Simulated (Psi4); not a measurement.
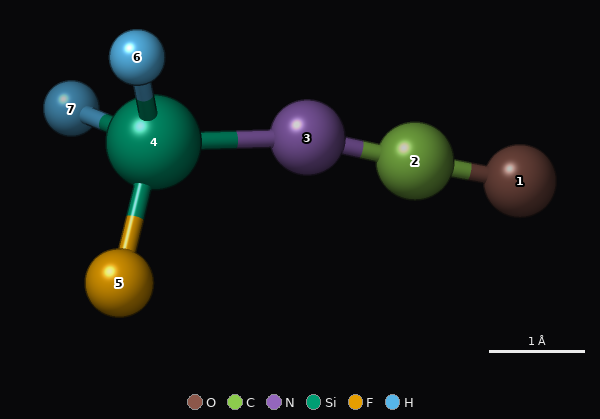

*The structure (ball-and-stick view, seen at a tilt; atoms are numbered from 1 in the order of the input).*

Bond lengths as drawn: C–N 1.19 Å, C–O 1.16 Å, F–Si 1.59 Å, H–Si 1.47 to 1.48 Å and N–Si 1.69 Å.

# Run report: CH$_{2}$FNOSi (charge +1), single-point calculation

System: CH$_{2}$FNOSi, charge +1, multiplicity 2.
Method: MN15/jun-cc-pVTZ, UKS (Psi4 1.11).

The geometry is that of the parent species in another charge or spin state. The geometry comes from this level: PBE0-D4/def2-TZVP.

The program's output
```
Psi4 1.11 release

   => Loading Basis Set <=

    Name: JUN-CC-PVTZ
    Role: ORBITAL
    Keyword: BASIS

         ---------------------------------------------------------
                                   SCF
                              UKS Reference
                        1 Threads,   1525 MiB Core
         ---------------------------------------------------------

  ==> Geometry <==

    Molecular point group: c1
    Full point group: C1

    Geometry (in Bohr), charge = 1, multiplicity = 2:

       Center              X                  Y                   Z               Mass
    ------------   -----------------  -----------------  -----------------  -----------------
         O           -0.793607866342    -5.150076966052    -0.530592786897    15.994914619570
         C           -0.289239966342    -3.088196796052     0.028577173103    12.000000000000
         N            0.254812183658    -0.989277986052     0.656344193103    14.003074004430
         SI           0.691527893658     2.175068413948     0.869505293103    27.976926534650
         F           -0.503345936342     3.502978953948    -1.549155166897    18.998403162730
         H           -0.635815736342     3.123710923948     3.129428773103     1.007825032230
         H            3.426339543658     2.714207273948     0.897473243103     1.007825032230

  Running in c1 symmetry.

  Rotational constants: A =      0.49466  B =      0.06305  C =      0.05708 [cm^-1]
  Rotational constants: A =  14829.59277  B =   1890.31498  C =   1711.29138 [MHz]
  Nuclear repulsion =  204.922898997471236

  Charge       = 1
  Multiplicity = 2
  Electrons    = 45
  Nalpha       = 23
  Nbeta        = 22

  ==> Algorithm <==

  SCF Algorithm Type is DF.
  DIIS enabled.
  MOM disabled.
  Fractional occupation disabled.
  Guess Type is SAD.
  Energy threshold   = 1.00e-06
  Density threshold  = 1.00e-06
  Integral threshold = 1.00e-12

  ==> Primary Basis <==

  Basis Set: JUN-CC-PVTZ
    Blend: JUN-CC-PVTZ
    Number of shells: 79
    Number of basis functions: 227
    Number of Cartesian functions: 259
    Spherical Harmonics?: true
    Max angular momentum: 3

  ==> DFT Potential <==

   => LibXC <=

    Version 7.1.2

   => Composite Functional: MN15 <=

   MN15 Hybrid Meta-GGA Exchange-Correlation Functional

    Deriv               =              1
    GGA                 =           TRUE
    Meta                =           TRUE

    Exchange Hybrid     =           TRUE
    MP2 Hybrid          =          FALSE

   => Exchange Functionals <=

    1.0000   XC_HYB_MGGA_X_MN15

   => Exact (HF) Exchange <=

    0.4400               HF

   => Correlation Functionals <=

    1.0000   XC_MGGA_C_MN15

   => LibXC Density Thresholds  <==

    XC_MGGA_C_MN15:  1.00E-15
    XC_HYB_MGGA_X_MN15:  1.00E-15

   => Molecular Quadrature <=

    Radial Scheme          =       TREUTLER
    Pruning Scheme         =           NONE
    Nuclear Scheme         =       TREUTLER

    Blocking Scheme        =         OCTREE
    BS radius alpha        =              1
    Pruning alpha          =              1
    Radial Points          =             99
    Spherical Points       =            590
    Total Points           =         394493
    Total Blocks           =           2879
    Max Points             =            256
    Max Functions          =            218
    Weights Tolerance      =       1.00E-15

   => Loading Basis Set <=

    Name: (JUN-CC-PVTZ AUX)
    Role: JKFIT
    Keyword: DF_BASIS_SCF

  ==> Integral Setup <==

  DFHelper Memory: AOs need 0.225 GiB; user supplied 0.225 GiB.
  SCF_SUBTYPE=INCORE selected. In-core MEM_DF algorithm will be used.
  Using in-core AOs.

  ==> MemDFJK: Density-Fitted J/K Matrices <==

    J tasked:                   Yes
    K tasked:                   Yes
    wK tasked:                   No
    Memory [MiB]:               229
    Algorithm:                 Core
    Schwarz Cutoff:           1E-12
    Mask sparsity (%):       4.6226
    Fitting Condition:        1E-10

   => Auxiliary Basis Set <=

  Basis Set: (JUN-CC-PVTZ AUX)
    Blend: JUN-CC-PVTZ-JKFIT
    Number of shells: 177
    Number of basis functions: 577
    Number of Cartesian functions: 699
    Spherical Harmonics?: true
    Max angular momentum: 4

  Cached 16.7% of DFT collocation blocks in 0.805 [GiB].

  Minimum eigenvalue in the overlap matrix is 7.4468611774E-05.
  Reciprocal condition number of the overlap matrix is 8.6817017617E-06.
    Using symmetric orthogonalization.

  ==> Pre-Iterations <==

  SCF Guess: Superposition of Atomic Densities via on-the-fly atomic UHF (no occupation information).

   -------------------------
    Irrep   Nso     Nmo
   -------------------------
     A        227     227
   -------------------------
    Total     227     227
   -------------------------

  ==> Iterations <==

                           Total Energy        Delta E     RMS |[F,P]|

   @DF-UKS iter SAD:  -557.73976364897953   -5.57740e+02   0.00000e+00
   @DF-UKS iter   1:  -557.79251926189238   -5.27556e-02   3.63281e-03 ADIIS/DIIS
   @DF-UKS iter   2:  -557.47882496428588    3.13694e-01   5.23722e-03 ADIIS/DIIS
   @DF-UKS iter   3:  -558.04303963962911   -5.64215e-01   5.80677e-04 ADIIS/DIIS
   @DF-UKS iter   4:  -558.04324046237923   -2.00823e-04   6.63018e-04 ADIIS/DIIS
   @DF-UKS iter   5:  -558.05194961270718   -8.70915e-03   1.54602e-04 ADIIS/DIIS
   @DF-UKS iter   6:  -558.05277366531118   -8.24053e-04   7.26826e-05 DIIS
   @DF-UKS iter   7:  -558.05306037137348   -2.86706e-04   6.22714e-05 DIIS
   @DF-UKS iter   8:  -558.05325257957736   -1.92208e-04   1.71370e-05 DIIS
   @DF-UKS iter   9:  -558.05327888701208   -2.63074e-05   8.65917e-06 DIIS
   @DF-UKS iter  10:  -558.05328301198517   -4.12497e-06   3.09677e-06 DIIS
   @DF-UKS iter  11:  -558.05328385406813   -8.42083e-07   9.95727e-07 DIIS
  Energy and wave function converged.

  ==> Post-Iterations <==

   Electrons on quadrature grid:
      Nalpha   =   23.0000009338 ; deviation = 9.338e-07
      Nbeta    =   22.0000009270 ; deviation = 9.270e-07
      Ntotal   =   45.0000018608 ; deviation = 1.861e-06

   @Spin Contamination Metric:   1.517179559E-02
   @S^2 Expected:                7.500000000E-01
   @S^2 Observed:                7.651717956E-01
   @S   Expected:                5.000000000E-01
   @S   Observed:                5.000000000E-01

    Orbital Energies [Eh]
    ---------------------

    Alpha Occupied:

       1A    -65.606385     2A    -24.493426     3A    -19.178368
       4A    -14.441372     5A    -10.476520     6A     -5.461205
       7A     -3.988682     8A     -3.986211     9A     -3.984814
      10A     -1.440795    11A     -1.435465    12A     -1.291047
      13A     -0.955525    14A     -0.831416    15A     -0.814238
      16A     -0.803409    17A     -0.787110    18A     -0.726768
      19A     -0.725793    20A     -0.682735    21A     -0.674868
      22A     -0.648204    23A     -0.616944

    Alpha Virtual:

      24A     -0.218955    25A     -0.208387    26A     -0.161042
      27A     -0.139179    28A     -0.119312    29A     -0.107030
      30A     -0.078831    31A     -0.067593    32A     -0.052957
      33A     -0.048262    34A     -0.036645    35A     -0.034526
      36A     -0.020752    37A     -0.014121    38A     -0.005812
      39A      0.018637    40A      0.032467    41A      0.035917
      42A      0.044806    43A      0.050537    44A      0.056454
      45A      0.076123    46A      0.078948    47A      0.084036
      48A      0.084616    49A      0.103701    50A      0.105732
      51A      0.111879    52A      0.125329    53A      0.140808
      54A      0.156790    55A      0.165987    56A      0.170094
      57A      0.186307    58A      0.191203    59A      0.192902
      60A      0.220695    61A      0.237738    62A      0.255787
      63A      0.277868    64A      0.278108    65A      0.297124
      66A      0.310765    67A      0.318266    68A      0.321870
      69A      0.358233    70A      0.367038    71A      0.374459
      72A      0.387934    73A      0.433647    74A      0.453279
      75A      0.475846    76A      0.497208    77A      0.517840
      78A      0.519470    79A      0.538769    80A      0.542001
      81A      0.561491    82A      0.577704    83A      0.584650
      84A      0.590261    85A      0.665923    86A      0.666756
      87A      0.686157    88A      0.721195    89A      0.727517
      90A      0.746281    91A      0.762780    92A      0.783191
      93A      0.784955    94A      0.812237    95A      0.831520
      96A      0.836990    97A      0.861384    98A      0.867691
      99A      0.891471   100A      0.912772   101A      0.936271
     102A      0.938758   103A      0.953165   104A      0.964985
     105A      0.981916   106A      0.982565   107A      1.035178
     108A      1.065437   109A      1.087674   110A      1.092580
     111A      1.118917   112A      1.138194   113A      1.146446
     114A      1.205318   115A      1.263929   116A      1.264420
     117A      1.272130   118A      1.302333   119A      1.309941
     120A      1.349983   121A      1.357953   122A      1.443044
     123A      1.449117   124A      1.473092   125A      1.555495
     126A      1.560045   127A      1.724517   128A      1.743248
     129A      1.748489   130A      1.805552   131A      1.988839
     132A      2.035980   133A      2.043396   134A      2.117792
     135A      2.156816   136A      2.182471   137A      2.259786
     138A      2.283043   139A      2.302397   140A      2.304036
     141A      2.311098   142A      2.431670   143A      2.460979
     144A      2.490027   145A      2.517502   146A      2.582326
     147A      2.584485   148A      2.595497   149A      2.640937
     150A      2.654207   151A      2.733718   152A      2.743566
     153A      2.759809   154A      2.826441   155A      2.828748
     156A      2.959720   157A      2.968287   158A      2.988195
     159A      3.005459   160A      3.032035   161A      3.040270
     162A      3.052030   163A      3.113834   164A      3.148299
     165A      3.238965   166A      3.252935   167A      3.309079
     168A      3.384099   169A      3.441093   170A      3.458708
     171A      3.491249   172A      3.496264   173A      3.576889
     174A      3.606980   175A      3.684488   176A      3.730795
     177A      3.762094   178A      3.769283   179A      3.837141
     180A      3.962234   181A      3.982954   182A      4.066813
     183A      4.068542   184A      4.149761   185A      4.247452
     186A      4.295394   187A      4.337122   188A      4.366064
     189A      4.591187   190A      4.597602   191A      4.711681
     192A      4.744439   193A      4.747803   194A      4.748927
     195A      4.798600   196A      4.970661   197A      5.071957
     198A      5.157431   199A      5.234499   200A      5.280010
     201A      5.286088   202A      5.510250   203A      6.153707
     204A      6.154341   205A      6.202215   206A      6.335891
     207A      6.444650   208A      6.501562   209A      6.549007
     210A      6.589568   211A      6.595725   212A      6.607807
     213A      6.719388   214A      6.729962   215A      6.763820
     216A      6.792701   217A      6.826422   218A      6.929169
     219A      8.344618   220A      8.366861   221A      8.412627
     222A      8.437619   223A      8.554619   224A     11.134688
     225A     11.955574   226A     14.168444   227A     16.092491

    Beta Occupied:

       1A    -65.606361     2A    -24.493027     3A    -19.172437
       4A    -14.435853     5A    -10.478164     6A     -5.461388
       7A     -3.988779     8A     -3.986353     9A     -3.984665
      10A     -1.434962    11A     -1.426221    12A     -1.266586
      13A     -0.945327    14A     -0.819699    15A     -0.797508
      16A     -0.780378    17A     -0.773508    18A     -0.719886
      19A     -0.714955    20A     -0.671344    21A     -0.633947
      22A     -0.615303

    Beta Virtual:

      23A     -0.477016    24A     -0.222325    25A     -0.190048
      26A     -0.161905    27A     -0.138488    28A     -0.116035
      29A     -0.105744    30A     -0.073863    31A     -0.061863
      32A     -0.053096    33A     -0.047196    34A     -0.034503
      35A     -0.033575    36A     -0.020810    37A     -0.013687
      38A      0.000049    39A      0.018850    40A      0.032503
      41A      0.037465    42A      0.046932    43A      0.051534
      44A      0.058700    45A      0.075310    46A      0.079216
      47A      0.084409    48A      0.087984    49A      0.103727
      50A      0.107909    51A      0.111829    52A      0.127519
      53A      0.141585    54A      0.157453    55A      0.167789
      56A      0.169836    57A      0.186990    58A      0.194188
      59A      0.195420    60A      0.221010    61A      0.240785
      62A      0.257489    63A      0.279922    64A      0.288308
      65A      0.297485    66A      0.315490    67A      0.321266
      68A      0.328166    69A      0.358067    70A      0.366371
      71A      0.374004    72A      0.388998    73A      0.433731
      74A      0.461015    75A      0.477433    76A      0.499918
      77A      0.522146    78A      0.522513    79A      0.542937
      80A      0.545518    81A      0.562172    82A      0.585341
      83A      0.587249    84A      0.598181    85A      0.664958
      86A      0.667303    87A      0.686190    88A      0.720256
      89A      0.728538    90A      0.744801    91A      0.762928
      92A      0.786355    93A      0.794903    94A      0.815423
      95A      0.834126    96A      0.841407    97A      0.862142
      98A      0.878868    99A      0.888859   100A      0.912308
     101A      0.933914   102A      0.937971   103A      0.953742
     104A      0.962736   105A      0.985166   106A      0.988541
     107A      1.031610   108A      1.073625   109A      1.089116
     110A      1.104341   111A      1.119027   112A      1.145615
     113A      1.148084   114A      1.209659   115A      1.262894
     116A      1.268288   117A      1.274613   118A      1.303436
     119A      1.322959   120A      1.354857   121A      1.357854
     122A      1.440115   123A      1.443677   124A      1.473637
     125A      1.548275   126A      1.565646   127A      1.737037
     128A      1.757498   129A      1.761960   130A      1.803366
     131A      1.988464   132A      2.023797   133A      2.042758
     134A      2.113827   135A      2.167361   136A      2.186158
     137A      2.258603   138A      2.277932   139A      2.281000
     140A      2.291554   141A      2.313483   142A      2.432299
     143A      2.462096   144A      2.491675   145A      2.517060
     146A      2.579819   147A      2.587217   148A      2.590661
     149A      2.635295   150A      2.650246   151A      2.734526
     152A      2.740259   153A      2.740951   154A      2.813014
     155A      2.842819   156A      2.953523   157A      3.003044
     158A      3.011155   159A      3.015368   160A      3.029482
     161A      3.045804   162A      3.049573   163A      3.115140
     164A      3.121913   165A      3.216450   166A      3.229028
     167A      3.296462   168A      3.371536   169A      3.444920
     170A      3.473192   171A      3.514623   172A      3.515998
     173A      3.602413   174A      3.625070   175A      3.720133
     176A      3.760135   177A      3.793514   178A      3.809660
     179A      3.865917   180A      3.959942   181A      4.021393
     182A      4.080839   183A      4.083031   184A      4.157777
     185A      4.273023   186A      4.311784   187A      4.377954
     188A      4.404821   189A      4.595826   190A      4.597413
     191A      4.717925   192A      4.741838   193A      4.771650
     194A      4.771653   195A      4.801980   196A      4.969482
     197A      5.052496   198A      5.171734   199A      5.206070
     200A      5.285362   201A      5.290578   202A      5.481340
     203A      6.181032   204A      6.182065   205A      6.190832
     206A      6.322407   207A      6.465517   208A      6.490914
     209A      6.549788   210A      6.588180   211A      6.596116
     212A      6.607512   213A      6.719801   214A      6.728086
     215A      6.767028   216A      6.775819   217A      6.811975
     218A      6.921364   219A      8.345970   220A      8.368021
     221A      8.413622   222A      8.437356   223A      8.554429
     224A     11.146890   225A     11.956708   226A     14.161324
     227A     16.090527

    Final Occupation by Irrep:
              A
    DOCC [    22 ]
    SOCC [     1 ]
    NA   [    23 ]
    NB   [    22 ]

  @DF-UKS Final Energy:  -558.05328385406813

   => Energetics <=

    Nuclear Repulsion Energy =            204.9228989974712363
    One-Electron Energy =               -1166.2025486956815712
    Two-Electron Energy =                 433.2242850434015509
    DFT Exchange-Correlation Energy =     -29.9979191992594458
    Empirical Dispersion Energy =           0.0000000000000000
    VV10 Nonlocal Energy =                  0.0000000000000000
    Total Energy =                       -558.0532838540681269

  UHF NO Occupations:
  HONO-2 :   21  A 1.9985888
  HONO-1 :   22  A 1.9949151
  HONO-0 :   23  A 1.0000000
  LUNO+0 :   24  A 0.0050849
  LUNO+1 :   25  A 0.0014112
  LUNO+2 :   26  A 0.0005223
  LUNO+3 :   27  A 0.0002682

Computation Completed

Properties will be evaluated at   0.000000,   0.000000,   0.000000 [a0]

Properties computed using the SCF density matrix

 Multipole Moments:

 ------------------------------------------------------------------------------------
     Multipole            Electronic (a.u.)      Nuclear  (a.u.)        Total (a.u.)
 ------------------------------------------------------------------------------------

 L = 1.  Multiply by 2.5417464519 to convert [e a0] to [Debye]
 Dipole X            :         -1.0795930            1.6411834            0.5615905
 Dipole Y            :         -1.3352509            1.1609442           -0.1743068
 Dipole Z            :         -1.7249861            2.7787097            1.0537236
 Magnitude           :                                                    1.2066898

 ------------------------------------------------------------------------------------

	total time  =        328 seconds =       5.47 minutes

    Psi4 run time: 0:05:28.18
```

This output came from the following input.

Input file (job.inp)
```
memory 1600 mb

molecule {
  1 2
  O     -1.08432485    -5.49532357    -1.04312882
  C     -0.57995695    -3.43344340    -0.48395886
  N     -0.03590480    -1.33452459     0.14380816
  Si     0.40081091     1.82982181     0.35696926
  F     -0.79406292     3.15773235    -2.06169120
  H     -0.92653272     2.77846432     2.61689274
  H      3.13562256     2.36896067     0.38493721
  units bohr
  symmetry c1
}

set basis jun-cc-pVTZ
set reference uks
set puream true
set scf_type df
set dft_radial_points 99
set dft_spherical_points 590
set maxiter 100

result, w = energy("mn15", return_wfn=True)
```

Command:
```bash
psi4 -i job.inp -o job.out -n 1
```

Summary

| quantity | value |
| --- | --- |
| outcome | converged |
| total energy | −558.053284 hartree |
| basis functions | 227 |
| ⟨S²⟩ | 0.765 |
| hardware | 1 thread of Intel Xeon @ 2.90GHz (Ice Lake), 16 GiB of memory available, shared host |
| wall time | 5.5 min |
| peak memory | 1.4 GiB |
